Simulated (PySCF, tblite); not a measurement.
# C2H10B2GeN radical: geometry, infrared bands and EPR parameters

What infrared bands and EPR parameters should C2H10B2GeN radical (`[NH]BCB[CH2][GeH3]`) show?

Programs: tblite 0.8.0 and PySCF 2.14.0, with density-fitted response routines of our own. Each step states its level of theory. These are calculated values for one molecule in the gas phase, unless marked as measured. Atoms are numbered from 0 throughout.

**1. The molecule as given**

16 atoms, charge 0, multiplicity 2; geometry from: force field or distance geometry start.

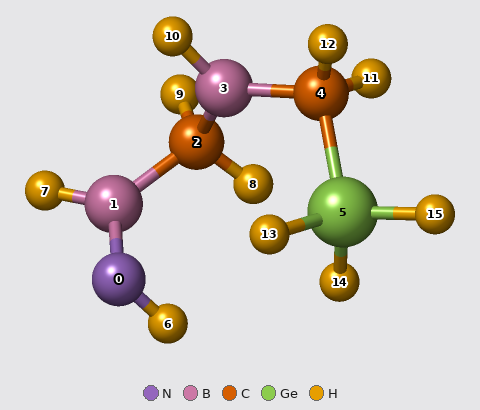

The starting geometry (nitrogen purple, boron pink, carbon orange, germanium green, hydrogen amber), atoms numbered; sticks join atoms by distance.

**2. Geometry optimisation with GFN2-xTB**

Job settings and geometry (Å):

```
{"job": {"kind": "relax", "xc": "GFN2-xTB", "basis": "xTB"}, "charge": 0, "multiplicity": 2}
N      1.946600     1.543200     0.221500
B      2.243600     0.113000    -0.177500
C      1.099100    -0.872100    -0.647800
B      0.059600    -1.124500     0.526600
C     -1.492100    -0.827500     0.370200
Ge    -1.791100     1.090700     0.193800
H      1.537000     2.015200    -0.625500
H      3.368300    -0.277700    -0.112500
H      0.575200    -0.425300    -1.523000
H      1.531300    -1.838500    -0.953000
H      0.435900    -1.655600     1.524400
H     -1.879300    -1.344500    -0.539600
H     -2.043700    -1.195200     1.263600
H     -1.179500     1.813600     1.425400
H     -1.107200     1.621600    -1.091700
H     -3.311200     1.372500     0.133600
```

Launch:

```sh
OMP_NUM_THREADS=1 python probes_run.py task.json out
```

One launch serves the whole session: the jobs run in the order shown.

Output:

```text
step      E/eV     max force
  0    -451.00346    4.359
  1    -451.48400    2.867
  2    -451.53524    5.850
  3    -451.71463    1.365
  4    -451.76452    0.843
  5    -451.87013    1.898
  6    -451.91628    1.559
  7    -451.99428    0.610
  8    -452.02221    0.593
  9    -452.06779    0.452
 10    -452.08571    0.439
 11    -452.09007    0.643
 12    -452.10131    0.260
 13    -452.10855    0.263
 14    -452.11683    0.132
 15    -452.11858    0.132
 16    -452.12158    0.214
 17    -452.12300    0.190
 18    -452.12478    0.096
 19    -452.12578    0.125
 20    -452.12713    0.173
 21    -452.12842    0.140
 22    -452.12950    0.066
 23    -452.13047    0.102
 24    -452.13175    0.189
 25    -452.13323    0.204
 26    -452.13454    0.117
 27    -452.13541    0.059
 28    -452.13603    0.085
 29    -452.13671    0.122
 30    -452.13740    0.096
 31    -452.13788    0.052
 32    -452.13819    0.042
 33    -452.13847    0.073
 34    -452.13883    0.082
 35    -452.13928    0.059
 36    -452.13977    0.057
 37    -452.14024    0.062
 38    -452.14075    0.081
 39    -452.14134    0.072
 40    -452.14199    0.064
 41    -452.14263    0.058
 42    -452.14319    0.082
 43    -452.14369    0.071
 44    -452.14426    0.072
 45    -452.14501    0.075
 46    -452.14593    0.101
 47    -452.14683    0.105
 48    -452.14740    0.055
 49    -452.14771    0.036
 50    -452.14797    0.038
 51    -452.14826    0.062
 52    -452.14858    0.065
 53    -452.14891    0.047
 54    -452.14927    0.058
 55    -452.14974    0.061
 56    -452.15036    0.093
 57    -452.15097    0.096
 58    -452.15139    0.064
 59    -452.15168    0.046
 60    -452.15193    0.050
 61    -452.15222    0.067
 62    -452.15254    0.073
 63    -452.15278    0.048
 64    -452.15294    0.033
 65    -452.15306    0.040
 66    -452.15318    0.047
 67    -452.15331    0.041
 68    -452.15345    0.037
 69    -452.15360    0.035
 70    -452.15378    0.050
 71    -452.15399    0.057
 72    -452.15422    0.052
 73    -452.15441    0.035
 74    -452.15459    0.031
 75    -452.15479    0.040
 76    -452.15505    0.057
 77    -452.15535    0.062
 78    -452.15564    0.054
 79    -452.15589    0.033
 80    -452.15608    0.038
 81    -452.15629    0.073
 82    -452.15665    0.067
 83    -452.15708    0.072
 84    -452.15740    0.035
 85    -452.15757    0.027
 86    -452.15768    0.040
 87    -452.15779    0.044
 88    -452.15798    0.029
 89    -452.15810    0.033
 90    -452.15819    0.025
 91    -452.15827    0.030
 92    -452.15841    0.038
 93    -452.15857    0.037
 94    -452.15875    0.032
 95    -452.15892    0.025
 96    -452.15909    0.035
 97    -452.15927    0.039
 98    -452.15956    0.044
 99    -452.15998    0.055
100    -452.16037    0.043
101    -452.16057    0.035
102    -452.16059    0.067
103    -452.16077    0.031
104    -452.16087    0.028
105    -452.16110    0.043
106    -452.16123    0.049
107    -452.16138    0.036
108    -452.16149    0.028
109    -452.16158    0.017
110    -452.16164    0.019
111    -452.16169    0.050
112    -452.16177    0.031
113    -452.16199    0.040
114    -452.16220    0.052
115    -452.16233    0.029
116    -452.16242    0.028
117    -452.16250    0.022
118    -452.16266    0.029
119    -452.16282    0.034
120    -452.16296    0.029
121    -452.16304    0.024
122    -452.16312    0.029
123    -452.16320    0.031
124    -452.16331    0.032
125    -452.16347    0.039
126    -452.16360    0.038
127    -452.16377    0.036
128    -452.16395    0.039
129    -452.16411    0.027
130    -452.16420    0.018
131    -452.16424    0.028
132    -452.16430    0.023
133    -452.16434    0.014
134    -452.16440    0.013
135    -452.16442    0.024
136    -452.16446    0.013
137    -452.16449    0.011
138    -452.16451    0.008
```

Along the way: (not every step is listed)

| step | energy from step 0 (eV) | largest force (eV/Å) |
| --- | --- | --- |
| 0 | 0.0000 | 4.3593 |
| 1 | -0.4805 | 2.8674 |
| 2 | -0.5318 | 5.8499 |
| 3 | -0.7112 | 1.3650 |
| 4 | -0.7611 | 0.8433 |
| 5 | -0.8667 | 1.8977 |
| 6 | -0.9128 | 1.5590 |
| 7 | -0.9908 | 0.6097 |
| 8 | -1.0187 | 0.5932 |
| 20 | -1.1237 | 0.1733 |
| 32 | -1.1347 | 0.0420 |
| 44 | -1.1408 | 0.0717 |
| 56 | -1.1469 | 0.0929 |
| 68 | -1.1500 | 0.0368 |
| 80 | -1.1526 | 0.0381 |
| 92 | -1.1549 | 0.0381 |
| 104 | -1.1574 | 0.0282 |
| 116 | -1.1590 | 0.0281 |
| 128 | -1.1605 | 0.0392 |
| 133 | -1.1609 | 0.0139 |
| 134 | -1.1609 | 0.0128 |
| 135 | -1.1610 | 0.0242 |
| 136 | -1.1610 | 0.0127 |
| 137 | -1.1610 | 0.0112 |
| 138 | -1.1610 | 0.0081 |

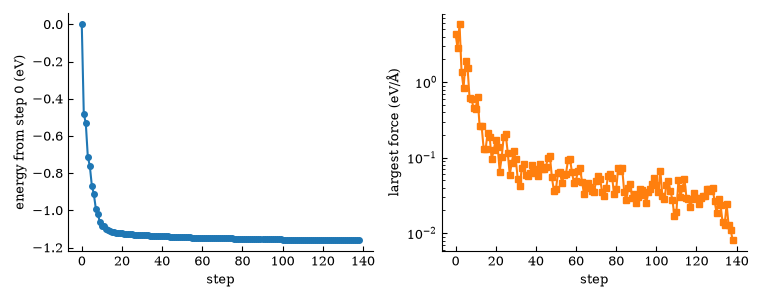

Energy and largest force along the relaxation.

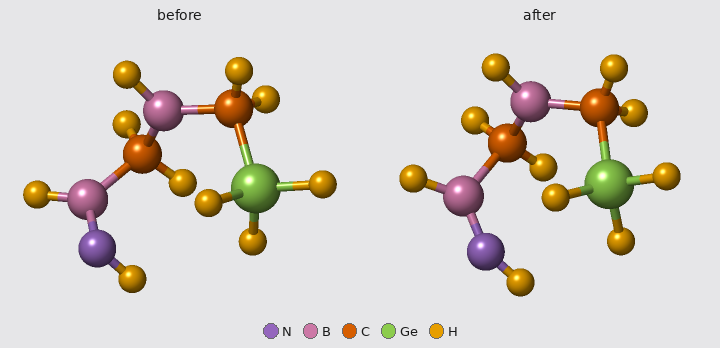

The geometry before (left) and after (right).

Distances of close pairs at the start and the end, largest changes first:

| bond | before (Å) | after (Å) | change (Å) |
| --- | --- | --- | --- |
| N0–B1 | 1.514 | 1.304 | -0.211 |
| B1–C2 | 1.582 | 1.673 | +0.092 |
| Ge5–H13 | 1.554 | 1.493 | -0.060 |
| N0–H6 | 1.053 | 0.997 | -0.056 |
| Ge5–H14 | 1.550 | 1.498 | -0.052 |
| Ge5–H15 | 1.547 | 1.509 | -0.038 |
| C4–Ge5 | 1.949 | 1.986 | +0.037 |
| C2–B3 | 1.589 | 1.555 | -0.034 |

The next job starts from the end point, and lists it.

**3. Vibrational analysis with GFN2-xTB**

Job settings and geometry (Å):

```
{"job": {"kind": "ir", "xc": "GFN2-xTB", "basis": "xTB"}, "charge": 0, "multiplicity": 2}
N      1.747029     1.450191    -0.520244
B      1.981945     0.250212    -0.068012
C      1.126773    -1.055283    -0.671151
B      0.064219    -1.279171     0.441502
C     -1.413577    -0.833409     0.219159
Ge    -1.589889     1.134666     0.422592
H      1.268296     2.030015    -1.174205
H      2.771120    -0.024273     0.751206
H      0.738787    -0.796250    -1.652762
H      1.869107    -1.841829    -0.773946
H      0.392485    -1.738582     1.470465
H     -1.787046    -1.045192    -0.784961
H     -2.106584    -1.285359     0.930917
H     -0.785107     1.724748     1.533715
H     -1.248643     1.862151    -0.841823
H     -3.036514     1.456311     0.706139
```

Output:

```text
mode    cm-1     km/mol
  1      22.0      1.50
  2      64.8      4.19
  3      72.6      0.44
  4     137.1      1.72
  5     170.3      3.46
  6     249.0      7.70
  7     266.4     10.67
  8     325.2      0.50
  9     437.3    156.81
 10     463.6     41.43
 11     498.7     37.28
 12     529.6     53.49
 13     552.7     98.06
 14     665.3      8.12
 15     708.7     19.05
 16     715.2     38.38
 17     762.3     74.72
 18     777.6    413.66
 19     800.3     17.28
 20     855.8    152.30
 21     866.2    148.71
 22     884.1     31.75
 23     911.5      3.17
 24     941.8     37.84
 25    1008.7     24.23
 26    1030.0     25.48
 27    1079.9      6.36
 28    1098.2    126.92
 29    1191.4    192.40
 30    1445.4      0.37
 31    1464.0      4.33
 32    1612.8     18.56
 33    1924.7    221.71
 34    2022.4    421.65
 35    2074.4    433.40
 36    2578.2     32.97
 37    2610.9    161.67
 38    2942.5     37.88
 39    2958.1     32.46
 40    3013.9     32.35
 41    3017.3     48.14
 42    3597.1      1.63
```

The strongest bands and the atoms that carry them (share of the mass-weighted mode):

| cm⁻¹ | km/mol | atoms |
| --- | --- | --- |
| 437 | 156.8 | H6 60 %, B1 19 %, N0 14 % |
| 778 | 413.7 | H14 30 %, H15 30 %, H13 29 % |
| 856 | 152.3 | H13 45 %, H14 34 %, H15 16 % |
| 1191 | 192.4 | B3 54 %, H10 20 % |
| 1925 | 221.7 | H15 74 %, H14 16 % |
| 2022 | 421.6 | H14 64 %, H15 23 %, H13 11 % |
| 2074 | 433.4 | H13 79 %, H14 18 % |
| 2611 | 161.7 | H10 91 % |

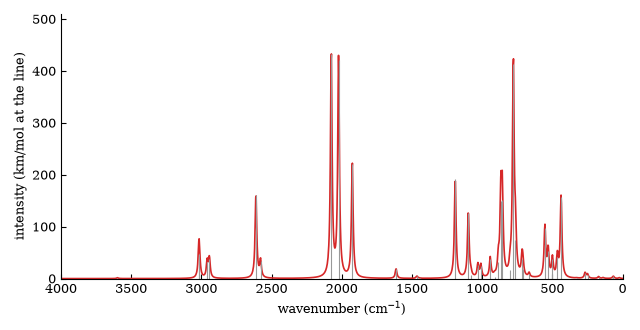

The infrared spectrum from these modes, unscaled. Lines are broadened to a width of 14 cm⁻¹ (Lorentzian).

**4. EPR parameters: B3LYP/def2-TZVP-core+pcH-1**

Settings changed since step 3:

```diff
@@ -1,2 +1,2 @@
-{"job": {"kind": "ir", "xc": "GFN2-xTB", "basis": "xTB"}, "charge": 0, "multiplicity": 2}
+{"job": {"kind": "epr", "basis": "pcH-1"}, "charge": 0, "multiplicity": 2}
 N      1.747029     1.450191    -0.520244
```

With the program's defaults for keys left out, this is: UKS B3LYP, def2-TZVP-core on Ge, pcH-1 on B C H N, non-relativistic, mean-field spin-orbit, GIAO.

Output:

```text
UKS, coarse grid
  cycle   1  E = -2263.60225772  |g| = 1.36e+00
  cycle   2  E = -2263.53657502  |g| = 9.57e-01
  cycle   3  E = -2263.69189906  |g| = 3.80e-01
  cycle   4  E = -2263.72515244  |g| = 1.07e-01
  cycle   5  E = -2263.73048221  |g| = 2.24e-02
  cycle   6  E = -2263.73073329  |g| = 1.02e-02
  cycle   7  E = -2263.73079323  |g| = 3.25e-03
  cycle   8  E = -2263.73080470  |g| = 1.64e-03
  cycle   9  E = -2263.73080593  |g| = 4.89e-04
UKS, final grid
  cycle   1  E = -2263.73077841  |g| = 4.43e-04
  cycle   2  E = -2263.73077828  |g| = 7.13e-04
  cycle   3  E = -2263.73077852  |g| = 1.39e-04
  cycle   4  E = -2263.73077853  |g| = 5.58e-05
  cycle   5  E = -2263.73077853  |g| = 2.07e-05
E = -2263.73077853 Eh   <S^2> = 0.7566 (exact 0.7500)
g shifts (ppm)      1          2          3
  rmc          -206       -206       -206
  gc             16        -22         45
  oz_so         895       1367       2756
  total         704       1138       2595
hyperfine (MHz)  atom isotope    a_iso     a_fc   dipolar eigenvalues
    0   14N      56.02      55.96    -37.61    -32.26     69.87
    1   11B     -40.23     -40.21    -11.88     -1.52     13.40
    2   13C      69.45      69.50    -18.12    -17.47     35.59
    3   11B      -4.23      -4.23     -2.50     -0.99      3.49
    4   13C       0.60       0.60     -0.65     -0.01      0.66
    5  73Ge       0.20       0.18     -0.55      0.18      0.37
    6    1H      -7.20      -7.31    -43.67    -10.78     54.45
    7    1H     190.30     190.29     -5.60     -3.80      9.40
    8    1H     -13.47     -13.47     -9.70     -0.96     10.66
    9    1H      -7.17      -7.17     -8.97     -1.07     10.03
   10    1H      -0.34      -0.34     -1.82     -1.21      3.04
   11    1H       3.24       3.24     -1.17     -0.85      2.02
   12    1H      -0.57      -0.57     -0.94     -0.56      1.50
   13    1H      -0.58      -0.58     -1.78     -1.45      3.23
   14    1H       3.65       3.65     -2.15     -2.03      4.18
   15    1H      -1.52      -1.52     -0.68     -0.49      1.17
```

Run time: 5.2 min. Hardware: 1 thread of Arm Neoverse N1, shared host; peak memory 1.3 GiB.

Principal g values 2.00302, 2.00346, 2.00491; g(iso) = 2.00380, against 2.00232 for a free electron.

Hyperfine couplings; where a row names several nuclei, a(iso) is their mean (it holds for fast rotation or exchange) and the dipolar term the largest among them:

| nuclei | isotope | a(iso) (MHz) | a(iso) (G, at g = 2.0023) | largest dipolar term (MHz) |
| --- | --- | --- | --- | --- |
| H7 | 1H | 190.3 | 67.9 | 9.4 |
| C2 | 13C | 69.4 | 24.8 | 35.6 |
| N0 | 14N | 56.0 | 20.0 | 69.9 |
| B1 | 11B | -40.2 | -14.4 | 13.4 |
| H8, H9 | 1H | -10.3 | -3.7 | 10.7 |
| H6 | 1H | -7.2 | -2.6 | 54.4 |
| B3 | 11B | -4.2 | -1.5 | 3.5 |
| H11, H12 | 1H | 1.3 | 0.5 | 2.0 |
| C4 | 13C | 0.6 | 0.2 | 0.7 |
| H13, H14, H15 | 1H | 0.5 | 0.2 | 4.2 |
| H10 | 1H | -0.3 | -0.1 | 3.0 |
| Ge5 | 73Ge | 0.2 | 0.1 | -0.5 |

Mulliken spin populations:

N0 0.82; B1 -0.12; C2 0.20; B3 0.02; C4 0.00; Ge5 0.00; H6 -0.01; H7 0.11; H8 -0.01; H9 0.00; H10 0.00; H11 0.00; H12 0.00; H13 0.00; H14 0.00; H15 0.00

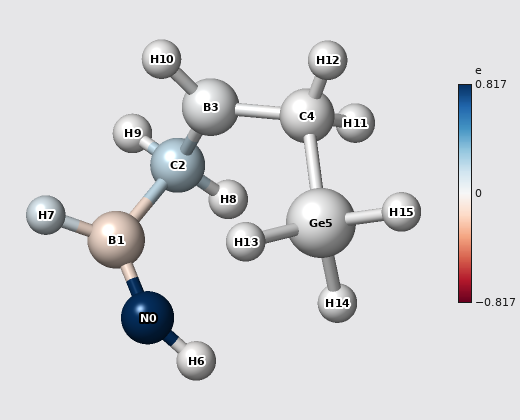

Mulliken spin populations, as colours on the atoms.

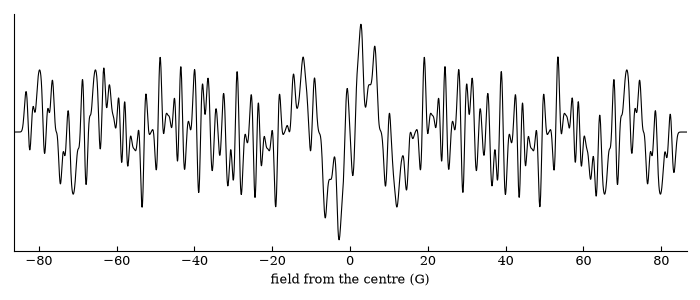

First-order isotropic spectrum (first derivative, main isotopes with spin only, couplings over 0.8 MHz, Gaussian width 0.4 G; couplings of the frozen geometry, rotation of groups not averaged beyond the rows shown).

Orbitals, density, ELF and potential are computed afterwards from the orbital file.

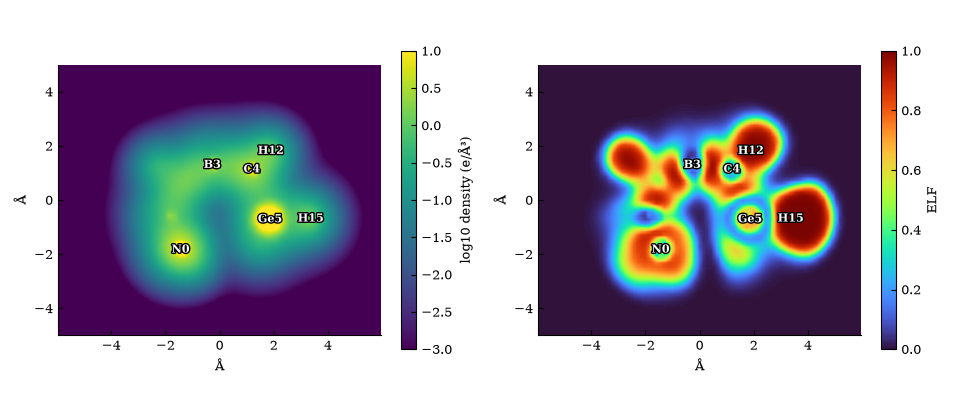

Density (left) and ELF (right) in a plane through or near 6 of the atoms.

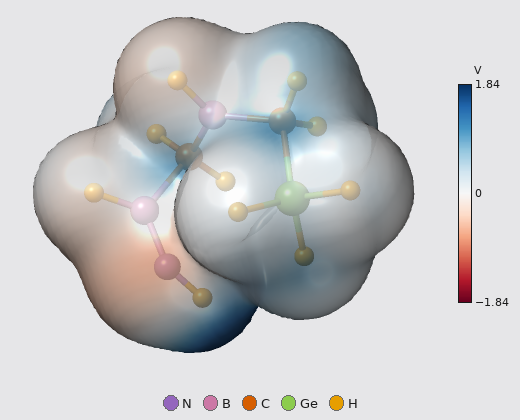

Electrostatic potential on the surface of density 0.002 e/bohr³; red is low, blue high. It runs from -0.59 V near N0 to 1.84 V near H6.

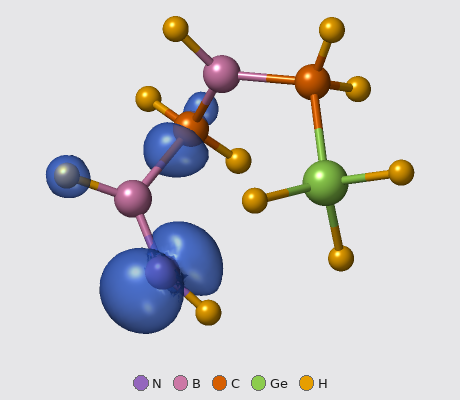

Spin density at ±0.07 e/Å³ (alpha excess blue, beta excess red).

**5. Results**

| quantity | value |
| --- | --- |
| strongest single infrared mode (GFN2-xTB) | 2074 cm⁻¹, 433 km/mol |
| zero-point energy (GFN2-xTB) | 70.5 kcal/mol |
| g(iso) (B3LYP) | 2.00380 |
| ⟨S²⟩ | 0.757 (exact 0.75) |
| largest a(iso) (averaged by class) | 1H on H7, 190.3 MHz |
| surface potential, least and greatest | -0.59 V and 1.84 V |

In words: Relaxing lowered the energy by 1.161 eV in 138 steps; the close pair that moved most is N0–B1, from 1.514 to 1.304 Å. All 42 modes are real, so the xTB geometry is a minimum. The strongest single mode, at 2074 cm⁻¹, moves mainly H13. GFN2-xTB is a fitted tight-binding method: band positions and strengths are rough. Its intensities can rank the bands wrongly. N0 carries the largest spin population, 0.82 e. The isotropic g lies 1.5 ppt above the free-electron value. The hyperfine terms hold no scalar relativity, which the heavier nuclei need.
